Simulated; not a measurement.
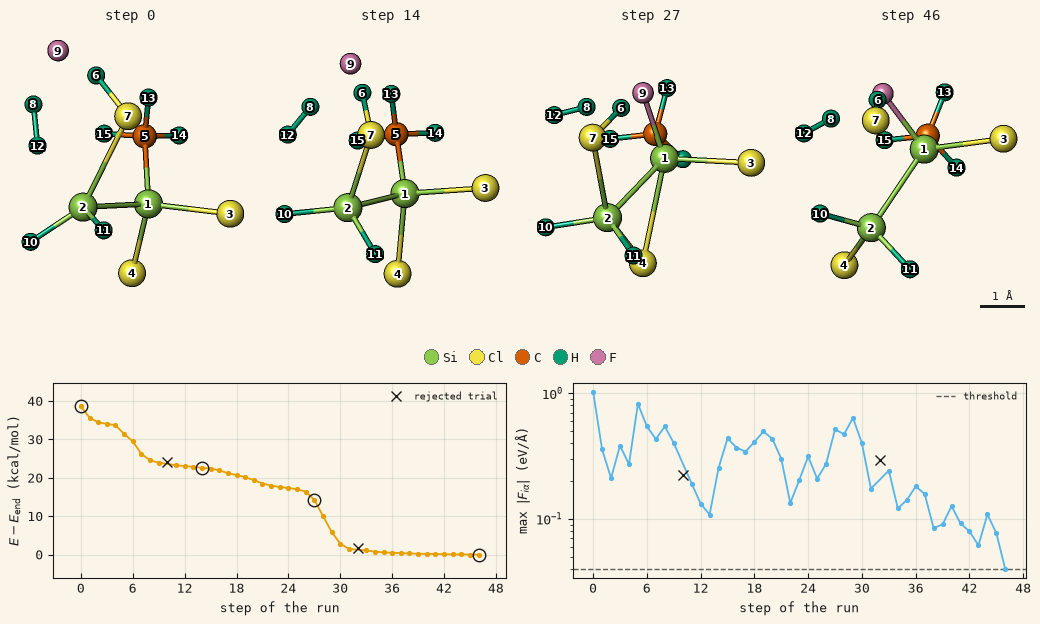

Frames of a constrained relaxation of CH₈Cl₃FSi₂, marked on the history of the run. A ball-and-stick model, seen from a free direction.

The reaction that was planned forms Si1–Cl7, H6–F9, Si2–H8 and breaks Si1–Si2, H6–Cl7, H8–F9 (atoms numbered from 1 in input order).

Theory: RKS PBE0-D4/def2-SVP.

The input:
```yaml
crystal:
  periodic: [false, false, false]
  atoms:
    - {symbol: Si, position_ang: [-1.302000, 0.610300, -0.496200]}
    - {symbol: Si, position_ang: [0.836400, 0.579400, -1.409300]}
    - {symbol: Cl, position_ang: [-1.805100, 2.484000, 0.104400]}
    - {symbol: Cl, position_ang: [-2.601900, 0.120200, -1.990400]}
    - {symbol: C, position_ang: [-1.573300, -0.592300, 0.953100]}
    - {symbol: H, position_ang: [2.031600, 0.075800, 1.404900]}
    - {symbol: Cl, position_ang: [1.904900, 1.350000, 0.838200]}
    - {symbol: H, position_ang: [1.612200, -1.485500, 0.251200]}
    - {symbol: F, position_ang: [2.006900, -1.262000, 1.591800]}
    - {symbol: H, position_ang: [1.010900, -0.190200, -2.658900]}
    - {symbol: H, position_ang: [1.428100, 1.871000, -1.785300]}
    - {symbol: H, position_ang: [1.347500, -1.033100, -0.566000]}
    - {symbol: H, position_ang: [-0.835300, -0.447000, 1.737000]}
    - {symbol: H, position_ang: [-2.556500, -0.454400, 1.399300]}
    - {symbol: H, position_ang: [-1.504300, -1.626200, 0.626200]}
basis:
  gaussian: {orbitals: def2-SVP}
hamiltonian: {xc: pbe0, dispersion: d4}
relax: {f_tol: 0.04, max_steps: 150, escape_saddle: false, constraints: [{distance: [0, 6]}, {distance: [5, 8]}, {distance: [1, 7]}, {distance: [0, 1]}, {distance: [5, 6]}, {distance: [7, 8]}]}
```

Command:
```bash
dft run in.yaml --threads 4 --pin off --events-out ev --progress --plain --max-ram 41984MiB --backend cuda --devices 0, --max-vram 37GiB
```

Describe the path.

After 44 accepted moves (46 points after the start) the energy has fallen by 38.6 kcal/mol. Largest force component left free by the constraints: 1 eV/Å at the start, 0.04 eV/Å at the end. The line search rejected the trial steps at points 10, 32 of the run, counted from 0. The largest move after the best rigid fit is that of Cl3, 1.90 Å. By element the largest moves are Cl 1.90 Å, H 1.51 Å, F 1.45 Å, Si 1.39 Å, C 0.22 Å. Some distances before and after: Si1–F9 4.338 → 1.732 Å, Si2–Cl4 3.517 → 2.087 Å, Si1–Cl4 2.040 → 3.433 Å, Si2–Cl7 2.605 → 3.565 Å. New bonds form: Si1–F9 (4.34 → 1.73 Å), Si2–Cl4 (3.52 → 2.09 Å). Bonds break: Si1–Cl4 (2.04 → 3.43 Å). Among the angles between lasting bonds that change: H10–Si2–H11 101.2° → 111.7°, Si1–Si2–H11 117.3° → 109.9°, Si2–Si1–Cl3 110.9° → 115.6°. From step 0 to 14: F9 moves most (0.84 Å), energy −16.0 kcal/mol. From step 14 to 27: F9 moves most (1.02 Å), energy −8.31 kcal/mol. From step 27 to 46: Cl4 moves most (1.41 Å), energy −14.3 kcal/mol.

```json
{"step": "0", "E − E(0), kcal/mol": "0.00", "largest force component, eV/Å": "1.0310", "note": ""}
{"step": "1", "E − E(0), kcal/mol": "-2.89", "largest force component, eV/Å": "0.3581", "note": ""}
{"step": "2", "E − E(0), kcal/mol": "-4.17", "largest force component, eV/Å": "0.2112", "note": ""}
{"step": "3", "E − E(0), kcal/mol": "-4.52", "largest force component, eV/Å": "0.3828", "note": ""}
{"step": "4", "E − E(0), kcal/mol": "-4.91", "largest force component, eV/Å": "0.2724", "note": ""}
{"step": "5", "E − E(0), kcal/mol": "-7.12", "largest force component, eV/Å": "0.8239", "note": ""}
{"step": "6", "E − E(0), kcal/mol": "-9.10", "largest force component, eV/Å": "0.5453", "note": ""}
{"step": "7", "E − E(0), kcal/mol": "-12.36", "largest force component, eV/Å": "0.4315", "note": ""}
{"step": "8", "E − E(0), kcal/mol": "-14.03", "largest force component, eV/Å": "0.5445", "note": ""}
{"step": "9", "E − E(0), kcal/mol": "-14.65", "largest force component, eV/Å": "0.4019", "note": ""}
{"step": "10", "E − E(0), kcal/mol": "-14.44", "largest force component, eV/Å": "0.2223", "note": "rejected"}
{"step": "12", "E − E(0), kcal/mol": "-15.53", "largest force component, eV/Å": "0.1321", "note": ""}
{"step": "14", "E − E(0), kcal/mol": "-16.00", "largest force component, eV/Å": "0.2545", "note": ""}
{"step": "16", "E − E(0), kcal/mol": "-16.61", "largest force component, eV/Å": "0.3699", "note": ""}
{"step": "18", "E − E(0), kcal/mol": "-17.87", "largest force component, eV/Å": "0.4093", "note": ""}
{"step": "19", "E − E(0), kcal/mol": "-18.43", "largest force component, eV/Å": "0.4966", "note": ""}
{"step": "21", "E − E(0), kcal/mol": "-20.07", "largest force component, eV/Å": "0.3005", "note": ""}
{"step": "23", "E − E(0), kcal/mol": "-21.00", "largest force component, eV/Å": "0.2032", "note": ""}
{"step": "25", "E − E(0), kcal/mol": "-21.55", "largest force component, eV/Å": "0.2088", "note": ""}
{"step": "27", "E − E(0), kcal/mol": "-24.31", "largest force component, eV/Å": "0.5170", "note": ""}
{"step": "29", "E − E(0), kcal/mol": "-32.67", "largest force component, eV/Å": "0.6385", "note": ""}
{"step": "31", "E − E(0), kcal/mol": "-37.11", "largest force component, eV/Å": "0.1741", "note": ""}
{"step": "33", "E − E(0), kcal/mol": "-37.50", "largest force component, eV/Å": "0.2426", "note": ""}
{"step": "35", "E − E(0), kcal/mol": "-38.02", "largest force component, eV/Å": "0.1411", "note": ""}
{"step": "37", "E − E(0), kcal/mol": "-38.19", "largest force component, eV/Å": "0.1578", "note": ""}
{"step": "38", "E − E(0), kcal/mol": "-38.28", "largest force component, eV/Å": "0.0845", "note": ""}
{"step": "40", "E − E(0), kcal/mol": "-38.39", "largest force component, eV/Å": "0.1264", "note": ""}
{"step": "42", "E − E(0), kcal/mol": "-38.48", "largest force component, eV/Å": "0.0794", "note": ""}
{"step": "44", "E − E(0), kcal/mol": "-38.55", "largest force component, eV/Å": "0.1089", "note": ""}
{"step": "46", "E − E(0), kcal/mol": "-38.59", "largest force component, eV/Å": "0.0396", "note": ""}
```

Cost: the PBE0-D4/def2-SVP run behind this (15 atoms in its input) needed 57 s of wall time on one NVIDIA H100 GPU, with 4 threads of AMD EPYC 7R13. The host and GPU were shared with other jobs. The program was a development build.
